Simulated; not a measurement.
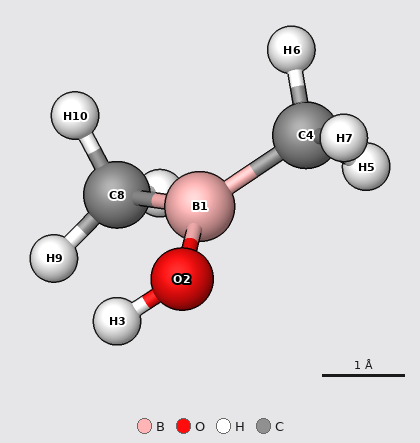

Fig. 1: The structure as given in the input (ball-and-stick view, seen at a tilt; atoms are numbered from 1 in the order of the input). Bond lengths as drawn: B–C 1.57 to 1.58 Å, B–O 1.36 Å, C–H 1.10 to 1.11 Å and H–O 0.96 Å.

Molecular dynamics of C2H7BO (part 1 of 3)

The run: molecular dynamics of C2H7BO. Method and program: RKS PBE0/def2-SVP.

It belongs to a series of runs on one base structure; here: dynamics from the start. Figures and captions count atoms from 1; the log counts them from 0 in places.

### Output
```
Engine: dft, x86_64-unknown-linux-gnu
Functional definition: PBE0
  parameter a = 0.25
  parameter kappa = 0.804
  parameter beta = 0.06672455060314922
  exchange = (1 - a)*pbe_x(kappa = kappa, mu = beta*pi^2/3) + a*exact_x
  correlation = pbe_c(beta = beta)
1019 factors; integrals over basis functions are off by at most 3.9e-4 eV
mean field evaluation 1: about -4895.2590 eV, gradient 6.3e1 eV
mean field evaluation 2: about -4892.4734 eV, gradient 7.3e1 eV
mean field evaluation 4: about -4904.0730 eV, gradient 1.9e0 eV
mean field evaluation 8: about -4904.0771 eV, gradient 7.7e-2 eV
mean field -4904.07709938 eV, -180.2215092994 hartree, gradient 1.9e-5 eV, S^2 0.000000; 0 other end points of the search recorded, 0 dependent functions left out
the calculation of the forces begins
reference -4904.07712404 eV, -180.2215102054 hartree; 16, 16 occupied and 75, 75 virtual orbitals, 1019 factors
md step     0: t =     0.00 fs  T =  3000.0 K  F+E_penalty+E_count = -4904.07709938 eV  E_kin = 3.490020 eV  conserved = -4900.58707941 eV  (24 SCF iters)
these checks for a lower state are left out or cut short: starts, cluster_reference, orbital_swaps, neighbouring_geometries, increment
1019 factors; integrals over basis functions are off by at most 3.9e-4 eV
mean field evaluation 16: about -4904.0592 eV, gradient 1.2e0 eV
mean field -4904.05995197 eV, -180.2208791438 hartree, gradient 3.1e-5 eV, S^2 0.000000; 0 other end points of the search recorded, 0 dependent functions left out
the calculation of the forces begins
reference -4904.05997663 eV, -180.2208800500 hartree; 16, 16 occupied and 75, 75 virtual orbitals, 1019 factors
md step     1: t =     0.25 fs  T =  2985.5 K  F+E_penalty+E_count = -4904.05995197 eV  E_kin = 3.473116 eV  conserved = -4900.58683619 eV  (24 SCF iters)
[... from here on the SCF iterations and repeated set-up lines of each step are left out, up to the last step ...]
md step     2: t =     0.50 fs  T =  2943.3 K  F+E_penalty+E_count = -4904.01059186 eV  E_kin = 3.424023 eV  conserved = -4900.58656855 eV  (24 SCF iters)
md step     3: t =     0.75 fs  T =  2876.4 K  F+E_penalty+E_count = -4903.93255218 eV  E_kin = 3.346264 eV  conserved = -4900.58628845 eV  (24 SCF iters)
md step     4: t =     1.00 fs  T =  2788.2 K  F+E_penalty+E_count = -4903.82967882 eV  E_kin = 3.243675 eV  conserved = -4900.58600365 eV  (24 SCF iters)
md step     5: t =     1.25 fs  T =  2682.2 K  F+E_penalty+E_count = -4903.70599672 eV  E_kin = 3.120278 eV  conserved = -4900.58571908 eV  (24 SCF iters)
md step     6: t =     1.50 fs  T =  2561.7 K  F+E_penalty+E_count = -4903.56561775 eV  E_kin = 2.980180 eV  conserved = -4900.58543818 eV  (24 SCF iters)
md step     7: t =     1.75 fs  T =  2430.5 K  F+E_penalty+E_count = -4903.41267073 eV  E_kin = 2.827507 eV  conserved = -4900.58516400 eV  (23 SCF iters)
md step     8: t =     2.00 fs  T =  2292.0 K  F+E_penalty+E_count = -4903.25123892 eV  E_kin = 2.666339 eV  conserved = -4900.58490005 eV  (23 SCF iters)
md step     9: t =     2.25 fs  T =  2149.5 K  F+E_penalty+E_count = -4903.08529430 eV  E_kin = 2.500644 eV  conserved = -4900.58465032 eV  (23 SCF iters)
md step    10: t =     2.50 fs  T =  2006.5 K  F+E_penalty+E_count = -4902.91862414 eV  E_kin = 2.334205 eV  conserved = -4900.58441953 eV  (24 SCF iters)
md step    11: t =     2.75 fs  T =  1865.8 K  F+E_penalty+E_count = -4902.75474868 eV  E_kin = 2.170536 eV  conserved = -4900.58421278 eV  (24 SCF iters)
md step    12: t =     3.00 fs  T =  1730.2 K  F+E_penalty+E_count = -4902.59683473 eV  E_kin = 2.012800 eV  conserved = -4900.58403516 eV  (25 SCF iters)
md step    13: t =     3.25 fs  T =  1602.0 K  F+E_penalty+E_count = -4902.44761214 eV  E_kin = 1.863721 eV  conserved = -4900.58389115 eV  (25 SCF iters)
md step    14: t =     3.50 fs  T =  1483.2 K  F+E_penalty+E_count = -4902.30930224 eV  E_kin = 1.725519 eV  conserved = -4900.58378319 eV  (25 SCF iters)
md step    15: t =     3.75 fs  T =  1375.2 K  F+E_penalty+E_count = -4902.18357007 eV  E_kin = 1.599857 eV  conserved = -4900.58371280 eV  (25 SCF iters)
md step    16: t =     4.00 fs  T =  1278.9 K  F+E_penalty+E_count = -4902.07150254 eV  E_kin = 1.487824 eV  conserved = -4900.58367879 eV  (25 SCF iters)
md step    17: t =     4.25 fs  T =  1194.8 K  F+E_penalty+E_count = -4901.97362146 eV  E_kin = 1.389943 eV  conserved = -4900.58367821 eV  (25 SCF iters)
md step    18: t =     4.50 fs  T =  1122.8 K  F+E_penalty+E_count = -4901.88992773 eV  E_kin = 1.306222 eV  conserved = -4900.58370608 eV  (25 SCF iters)
md step    19: t =     4.75 fs  T =  1062.6 K  F+E_penalty+E_count = -4901.81997422 eV  E_kin = 1.236218 eV  conserved = -4900.58375626 eV  (24 SCF iters)
md step    20: t =     5.00 fs  T =  1013.6 K  F+E_penalty+E_count = -4901.76295841 eV  E_kin = 1.179137 eV  conserved = -4900.58382157 eV  (25 SCF iters)
md step    21: t =     5.25 fs  T =   974.7 K  F+E_penalty+E_count = -4901.71782766 eV  E_kin = 1.133932 eV  conserved = -4900.58389582 eV  (26 SCF iters)
md step    22: t =     5.50 fs  T =   945.0 K  F+E_penalty+E_count = -4901.68338177 eV  E_kin = 1.099410 eV  conserved = -4900.58397221 eV  (26 SCF iters)
md step    23: t =     5.75 fs  T =   923.5 K  F+E_penalty+E_count = -4901.65837164 eV  E_kin = 1.074326 eV  conserved = -4900.58404572 eV  (25 SCF iters)
md step    24: t =     6.00 fs  T =   909.0 K  F+E_penalty+E_count = -4901.64157995 eV  E_kin = 1.057468 eV  conserved = -4900.58411237 eV  (26 SCF iters)
md step    25: t =     6.25 fs  T =   900.6 K  F+E_penalty+E_count = -4901.63188387 eV  E_kin = 1.047714 eV  conserved = -4900.58416974 eV  (26 SCF iters)
md step    26: t =     6.50 fs  T =   897.5 K  F+E_penalty+E_count = -4901.62829625 eV  E_kin = 1.044080 eV  conserved = -4900.58421661 eV  (25 SCF iters)
md step    27: t =     6.75 fs  T =   898.9 K  F+E_penalty+E_count = -4901.62998694 eV  E_kin = 1.045734 eV  conserved = -4900.58425291 eV  (25 SCF iters)
md step    28: t =     7.00 fs  T =   904.3 K  F+E_penalty+E_count = -4901.63628668 eV  E_kin = 1.052007 eV  conserved = -4900.58427982 eV  (25 SCF iters)
md step    29: t =     7.25 fs  T =   913.2 K  F+E_penalty+E_count = -4901.64667551 eV  E_kin = 1.062377 eV  conserved = -4900.58429869 eV  (26 SCF iters)
md step    30: t =     7.50 fs  T =   925.3 K  F+E_penalty+E_count = -4901.66076249 eV  E_kin = 1.076451 eV  conserved = -4900.58431152 eV  (25 SCF iters)
md step    31: t =     7.75 fs  T =   940.3 K  F+E_penalty+E_count = -4901.67825819 eV  E_kin = 1.093938 eV  conserved = -4900.58432050 eV  (26 SCF iters)
md step    32: t =     8.00 fs  T =   958.1 K  F+E_penalty+E_count = -4901.69894428 eV  E_kin = 1.114617 eV  conserved = -4900.58432769 eV  (25 SCF iters)
md step    33: t =     8.25 fs  T =   978.5 K  F+E_penalty+E_count = -4901.72264357 eV  E_kin = 1.138309 eV  conserved = -4900.58433503 eV  (26 SCF iters)
md step    34: t =     8.50 fs  T =  1001.3 K  F+E_penalty+E_count = -4901.74919204 eV  E_kin = 1.164848 eV  conserved = -4900.58434411 eV  (25 SCF iters)
md step    35: t =     8.75 fs  T =  1026.4 K  F+E_penalty+E_count = -4901.77841498 eV  E_kin = 1.194059 eV  conserved = -4900.58435621 eV  (26 SCF iters)
md step    36: t =     9.00 fs  T =  1053.6 K  F+E_penalty+E_count = -4901.81010820 eV  E_kin = 1.225736 eV  conserved = -4900.58437258 eV  (25 SCF iters)
md step    37: t =     9.25 fs  T =  1082.8 K  F+E_penalty+E_count = -4901.84402358 eV  E_kin = 1.259630 eV  conserved = -4900.58439370 eV  (26 SCF iters)
md step    38: t =     9.50 fs  T =  1113.6 K  F+E_penalty+E_count = -4901.87986113 eV  E_kin = 1.295441 eV  conserved = -4900.58441972 eV  (25 SCF iters)
md step    39: t =     9.75 fs  T =  1145.7 K  F+E_penalty+E_count = -4901.91726633 eV  E_kin = 1.332815 eV  conserved = -4900.58445086 eV  (25 SCF iters)
md step    40: t =    10.00 fs  T =  1178.8 K  F+E_penalty+E_count = -4901.95583070 eV  E_kin = 1.371344 eV  conserved = -4900.58448650 eV  (24 SCF iters)
md step    41: t =    10.25 fs  T =  1212.5 K  F+E_penalty+E_count = -4901.99509820 eV  E_kin = 1.410572 eV  conserved = -4900.58452642 eV  (24 SCF iters)
md step    42: t =    10.50 fs  T =  1246.4 K  F+E_penalty+E_count = -4902.03457226 eV  E_kin = 1.450002 eV  conserved = -4900.58457007 eV  (24 SCF iters)
md step    43: t =    10.75 fs  T =  1280.0 K  F+E_penalty+E_count = -4902.07372498 eV  E_kin = 1.489108 eV  conserved = -4900.58461721 eV  (24 SCF iters)
md step    44: t =    11.00 fs  T =  1312.9 K  F+E_penalty+E_count = -4902.11200437 eV  E_kin = 1.527337 eV  conserved = -4900.58466749 eV  (25 SCF iters)
md step    45: t =    11.25 fs  T =  1344.5 K  F+E_penalty+E_count = -4902.14883959 eV  E_kin = 1.564118 eV  conserved = -4900.58472120 eV  (24 SCF iters)
md step    46: t =    11.50 fs  T =  1374.4 K  F+E_penalty+E_count = -4902.18364006 eV  E_kin = 1.598861 eV  conserved = -4900.58477888 eV  (24 SCF iters)
md step    47: t =    11.75 fs  T =  1402.0 K  F+E_penalty+E_count = -4902.21578918 eV  E_kin = 1.630947 eV  conserved = -4900.58484174 eV  (24 SCF iters)
md step    48: t =    12.00 fs  T =  1426.7 K  F+E_penalty+E_count = -4902.24463070 eV  E_kin = 1.659720 eV  conserved = -4900.58491119 eV  (24 SCF iters)
md step    49: t =    12.25 fs  T =  1448.0 K  F+E_penalty+E_count = -4902.26945151 eV  E_kin = 1.684463 eV  conserved = -4900.58498875 eV  (24 SCF iters)
md step    50: t =    12.50 fs  T =  1465.1 K  F+E_penalty+E_count = -4902.28946417 eV  E_kin = 1.704389 eV  conserved = -4900.58507501 eV  (24 SCF iters)
md step    51: t =    12.75 fs  T =  1477.3 K  F+E_penalty+E_count = -4902.30380027 eV  E_kin = 1.718631 eV  conserved = -4900.58516967 eV  (23 SCF iters)
md step    52: t =    13.00 fs  T =  1483.9 K  F+E_penalty+E_count = -4902.31152446 eV  E_kin = 1.726255 eV  conserved = -4900.58526932 eV  (23 SCF iters)
md step    53: t =    13.25 fs  T =  1483.9 K  F+E_penalty+E_count = -4902.31168952 eV  E_kin = 1.726323 eV  conserved = -4900.58536665 eV  (23 SCF iters)
md step    54: t =    13.50 fs  T =  1476.8 K  F+E_penalty+E_count = -4902.30344661 eV  E_kin = 1.717997 eV  conserved = -4900.58545006 eV  (23 SCF iters)
md step    55: t =    13.75 fs  T =  1461.9 K  F+E_penalty+E_count = -4902.28621970 eV  E_kin = 1.700717 eV  conserved = -4900.58550314 eV  (23 SCF iters)
md step    56: t =    14.00 fs  T =  1439.3 K  F+E_penalty+E_count = -4902.25994481 eV  E_kin = 1.674439 eV  conserved = -4900.58550598 eV  (23 SCF iters)
md step    57: t =    14.25 fs  T =  1409.7 K  F+E_penalty+E_count = -4902.22535585 eV  E_kin = 1.639918 eV  conserved = -4900.58543773 eV  (23 SCF iters)
md step    58: t =    14.50 fs  T =  1374.5 K  F+E_penalty+E_count = -4902.18427424 eV  E_kin = 1.598993 eV  conserved = -4900.58528157 eV  (23 SCF iters)
md step    59: t =    14.75 fs  T =  1336.5 K  F+E_penalty+E_count = -4902.13982793 eV  E_kin = 1.554797 eV  conserved = -4900.58503143 eV  (23 SCF iters)
md step    60: t =    15.00 fs  T =  1299.5 K  F+E_penalty+E_count = -4902.09650605 eV  E_kin = 1.511808 eV  conserved = -4900.58469785 eV  (25 SCF iters)
md step    61: t =    15.25 fs  T =  1268.5 K  F+E_penalty+E_count = -4902.05996296 eV  E_kin = 1.475651 eV  conserved = -4900.58431238 eV  (23 SCF iters)
md step    62: t =    15.50 fs  T =  1248.6 K  F+E_penalty+E_count = -4902.03651659 eV  E_kin = 1.452590 eV  conserved = -4900.58392658 eV  (24 SCF iters)
md step    63: t =    15.75 fs  T =  1245.3 K  F+E_penalty+E_count = -4902.03235470 eV  E_kin = 1.448749 eV  conserved = -4900.58360544 eV  (24 SCF iters)
md step    64: t =    16.00 fs  T =  1262.9 K  F+E_penalty+E_count = -4902.05255266 eV  E_kin = 1.469138 eV  conserved = -4900.58341457 eV  (24 SCF iters)
md step    65: t =    16.25 fs  T =  1303.7 K  F+E_penalty+E_count = -4902.10009537 eV  E_kin = 1.516691 eV  conserved = -4900.58340421 eV  (24 SCF iters)
md step    66: t =    16.50 fs  T =  1368.1 K  F+E_penalty+E_count = -4902.17513809 eV  E_kin = 1.591543 eV  conserved = -4900.58359480 eV  (23 SCF iters)
md step    67: t =    16.75 fs  T =  1453.3 K  F+E_penalty+E_count = -4902.27470974 eV  E_kin = 1.690739 eV  conserved = -4900.58397050 eV  (23 SCF iters)
md step    68: t =    17.00 fs  T =  1554.6 K  F+E_penalty+E_count = -4902.39295367 eV  E_kin = 1.808471 eV  conserved = -4900.58448273 eV  (23 SCF iters)
md step    69: t =    17.25 fs  T =  1664.9 K  F+E_penalty+E_count = -4902.52185753 eV  E_kin = 1.936796 eV  conserved = -4900.58506178 eV  (23 SCF iters)
md step    70: t =    17.50 fs  T =  1776.5 K  F+E_penalty+E_count = -4902.65230160 eV  E_kin = 2.066669 eV  conserved = -4900.58563285 eV  (23 SCF iters)
md step    71: t =    17.75 fs  T =  1881.7 K  F+E_penalty+E_count = -4902.77519192 eV  E_kin = 2.189062 eV  conserved = -4900.58613027 eV  (23 SCF iters)
md step    72: t =    18.00 fs  T =  1973.6 K  F+E_penalty+E_count = -4902.88246436 eV  E_kin = 2.295957 eV  conserved = -4900.58650762 eV  (23 SCF iters)
md step    73: t =    18.25 fs  T =  2046.8 K  F+E_penalty+E_count = -4902.96781376 eV  E_kin = 2.381074 eV  conserved = -4900.58674025 eV  (23 SCF iters)
md step    74: t =    18.50 fs  T =  2097.6 K  F+E_penalty+E_count = -4903.02709941 eV  E_kin = 2.440276 eV  conserved = -4900.58682349 eV  (23 SCF iters)
md step    75: t =    18.75 fs  T =  2124.6 K  F+E_penalty+E_count = -4903.05844844 eV  E_kin = 2.471680 eV  conserved = -4900.58676794 eV  (23 SCF iters)
md step    76: t =    19.00 fs  T =  2127.9 K  F+E_penalty+E_count = -4903.06212113 eV  E_kin = 2.475526 eV  conserved = -4900.58659507 eV  (23 SCF iters)
md step    77: t =    19.25 fs  T =  2109.3 K  F+E_penalty+E_count = -4903.04021148 eV  E_kin = 2.453880 eV  conserved = -4900.58633113 eV  (23 SCF iters)
md step    78: t =    19.50 fs  T =  2071.8 K  F+E_penalty+E_count = -4902.99625944 eV  E_kin = 2.410255 eV  conserved = -4900.58600435 eV  (23 SCF iters)
md step    79: t =    19.75 fs  T =  2019.3 K  F+E_penalty+E_count = -4902.93482475 eV  E_kin = 2.349182 eV  conserved = -4900.58564305 eV  (23 SCF iters)
md step    80: t =    20.00 fs  T =  1956.2 K  F+E_penalty+E_count = -4902.86105333 eV  E_kin = 2.275779 eV  conserved = -4900.58527452 eV  (23 SCF iters)
md step    81: t =    20.25 fs  T =  1887.1 K  F+E_penalty+E_count = -4902.78025680 eV  E_kin = 2.195333 eV  conserved = -4900.58492370 eV  (24 SCF iters)
md step    82: t =    20.50 fs  T =  1816.2 K  F+E_penalty+E_count = -4902.69752519 eV  E_kin = 2.112913 eV  conserved = -4900.58461204 eV  (25 SCF iters)
md step    83: t =    20.75 fs  T =  1747.6 K  F+E_penalty+E_count = -4902.61739117 eV  E_kin = 2.033035 eV  conserved = -4900.58435655 eV  (24 SCF iters)
md step    84: t =    21.00 fs  T =  1684.3 K  F+E_penalty+E_count = -4902.54356216 eV  E_kin = 1.959393 eV  conserved = -4900.58416876 eV  (24 SCF iters)
md step    85: t =    21.25 fs  T =  1628.7 K  F+E_penalty+E_count = -4902.47873607 eV  E_kin = 1.894682 eV  conserved = -4900.58405384 eV  (24 SCF iters)
md step    86: t =    21.50 fs  T =  1582.1 K  F+E_penalty+E_count = -4902.42451377 eV  E_kin = 1.840503 eV  conserved = -4900.58401068 eV  (24 SCF iters)
md step    87: t =    21.75 fs  T =  1545.0 K  F+E_penalty+E_count = -4902.38141054 eV  E_kin = 1.797379 eV  conserved = -4900.58403186 eV  (24 SCF iters)
md step    88: t =    22.00 fs  T =  1517.1 K  F+E_penalty+E_count = -4902.34896109 eV  E_kin = 1.764856 eV  conserved = -4900.58410516 eV  (24 SCF iters)
md step    89: t =    22.25 fs  T =  1497.1 K  F+E_penalty+E_count = -4902.32589841 eV  E_kin = 1.741683 eV  conserved = -4900.58421544 eV  (25 SCF iters)
md step    90: t =    22.50 fs  T =  1483.7 K  F+E_penalty+E_count = -4902.31038027 eV  E_kin = 1.726034 eV  conserved = -4900.58434641 eV  (25 SCF iters)
md step    91: t =    22.75 fs  T =  1474.8 K  F+E_penalty+E_count = -4902.30023398 eV  E_kin = 1.715752 eV  conserved = -4900.58448244 eV  (25 SCF iters)
md step    92: t =    23.00 fs  T =  1468.7 K  F+E_penalty+E_count = -4902.29319173 eV  E_kin = 1.708581 eV  conserved = -4900.58461047 eV  (25 SCF iters)
md step    93: t =    23.25 fs  T =  1463.3 K  F+E_penalty+E_count = -4902.28709298 eV  E_kin = 1.702372 eV  conserved = -4900.58472049 eV  (25 SCF iters)
md step    94: t =    23.50 fs  T =  1457.2 K  F+E_penalty+E_count = -4902.28004052 eV  E_kin = 1.695234 eV  conserved = -4900.58480606 eV  (25 SCF iters)
md step    95: t =    23.75 fs  T =  1449.0 K  F+E_penalty+E_count = -4902.27050411 eV  E_kin = 1.685640 eV  conserved = -4900.58486409 eV  (26 SCF iters)
md step    96: t =    24.00 fs  T =  1437.7 K  F+E_penalty+E_count = -4902.25737307 eV  E_kin = 1.672479 eV  conserved = -4900.58489436 eV  (25 SCF iters)
md step    97: t =    24.25 fs  T =  1422.7 K  F+E_penalty+E_count = -4902.23996545 eV  E_kin = 1.655066 eV  conserved = -4900.58489897 eV  (26 SCF iters)
md step    98: t =    24.50 fs  T =  1403.8 K  F+E_penalty+E_count = -4902.21800261 eV  E_kin = 1.633121 eV  conserved = -4900.58488147 eV  (25 SCF iters)
md step    99: t =    24.75 fs  T =  1381.1 K  F+E_penalty+E_count = -4902.19156059 eV  E_kin = 1.606715 eV  conserved = -4900.58484591 eV  (25 SCF iters)
md step   100: t =    25.00 fs  T =  1354.9 K  F+E_penalty+E_count = -4902.16100884 eV  E_kin = 1.576212 eV  conserved = -4900.58479706 eV  (26 SCF iters)
md step   101: t =    25.25 fs  T =  1325.7 K  F+E_penalty+E_count = -4902.12694211 eV  E_kin = 1.542203 eV  conserved = -4900.58473909 eV  (25 SCF iters)
md step   102: t =    25.50 fs  T =  1294.1 K  F+E_penalty+E_count = -4902.09011533 eV  E_kin = 1.505439 eV  conserved = -4900.58467614 eV  (26 SCF iters)
md step   103: t =    25.75 fs  T =  1260.8 K  F+E_penalty+E_count = -4902.05138257 eV  E_kin = 1.466771 eV  conserved = -4900.58461149 eV  (24 SCF iters)
md step   104: t =    26.00 fs  T =  1226.7 K  F+E_penalty+E_count = -4902.01164552 eV  E_kin = 1.427098 eV  conserved = -4900.58454795 eV  (25 SCF iters)
md step   105: t =    26.25 fs  T =  1192.5 K  F+E_penalty+E_count = -4901.97181073 eV  E_kin = 1.387323 eV  conserved = -4900.58448739 eV  (25 SCF iters)
md step   106: t =    26.50 fs  T =  1159.0 K  F+E_penalty+E_count = -4901.93275774 eV  E_kin = 1.348326 eV  conserved = -4900.58443141 eV  (25 SCF iters)
md step   107: t =    26.75 fs  T =  1126.9 K  F+E_penalty+E_count = -4901.89531549 eV  E_kin = 1.310935 eV  conserved = -4900.58438075 eV  (25 SCF iters)
md step   108: t =    27.00 fs  T =  1096.8 K  F+E_penalty+E_count = -4901.86024846 eV  E_kin = 1.275913 eV  conserved = -4900.58433571 eV  (25 SCF iters)
md step   109: t =    27.25 fs  T =  1069.3 K  F+E_penalty+E_count = -4901.82824995 eV  E_kin = 1.243954 eV  conserved = -4900.58429616 eV  (25 SCF iters)
md step   110: t =    27.50 fs  T =  1045.0 K  F+E_penalty+E_count = -4901.79994227 eV  E_kin = 1.215681 eV  conserved = -4900.58426155 eV  (26 SCF iters)
md step   111: t =    27.75 fs  T =  1024.3 K  F+E_penalty+E_count = -4901.77588264 eV  E_kin = 1.191651 eV  conserved = -4900.58423120 eV  (25 SCF iters)
md step   112: t =    28.00 fs  T =  1007.8 K  F+E_penalty+E_count = -4901.75657306 eV  E_kin = 1.172369 eV  conserved = -4900.58420413 eV  (26 SCF iters)
md step   113: t =    28.25 fs  T =   995.7 K  F+E_penalty+E_count = -4901.74247359 eV  E_kin = 1.158294 eV  conserved = -4900.58417928 eV  (26 SCF iters)
```

The PBE0/def2-SVP dynamics run behind this (11 atoms in its input) took 9.3 min of wall time on 2 threads of Intel Xeon Platinum 8175M (Skylake/Cascade Lake), with a peak memory of 0.19 GiB. The command was `dft run input.yaml --threads 2 --pin off --max-ram 3072MiB --backend cpu --events-out ev --progress --plain --runs-dir out`. The host was shared with other jobs. The program was a development build.
